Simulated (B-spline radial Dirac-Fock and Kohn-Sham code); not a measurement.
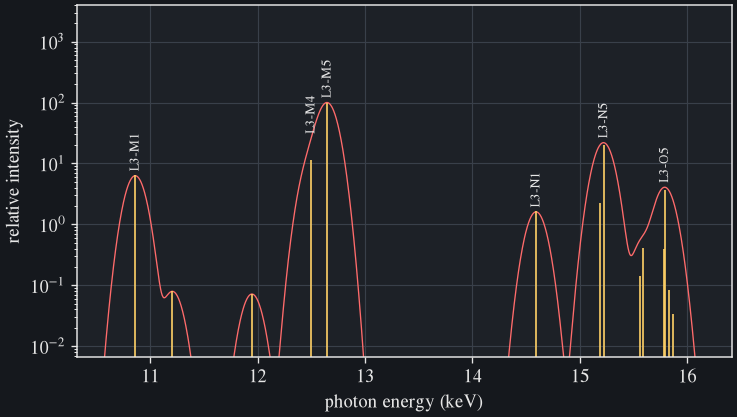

X-ray emission lines that fill an L3 (2p3/2) hole, broadened by a Gaussian of 180 eV full width, as by a silicon detector, on a logarithmic intensity axis. Multiplet splitting by the open shell is left out. The calculation used independent-particle rates on relativistic LDA orbitals of the hole state (multipoles to L = 3), energies from Dirac–Fock ΔSCF (a B-spline radial code).

Which element emits this spectrum? It is a free neutral atom.

Answer. Actinium (Ac, Z = 89): the strongest line is L3-M5 (Lα1) at 12.65 keV, and the next L3-N5 (Lβ2) at 15.22 keV.

How far apart are L3-M5 (Lα1) and L3-N5 (Lβ2), and what is their intensity ratio?

Answer. 2.58 keV apart, with L3-N5 at 0.20 of the intensity of L3-M5.

What are the natural width, lifetime and fluorescence yield of the L3 hole?

Answer. Width 7.48 eV, lifetime 0.0880 fs, fluorescence yield 0.409. The recommended width for the element is 7.51 eV (Campbell and Papp).
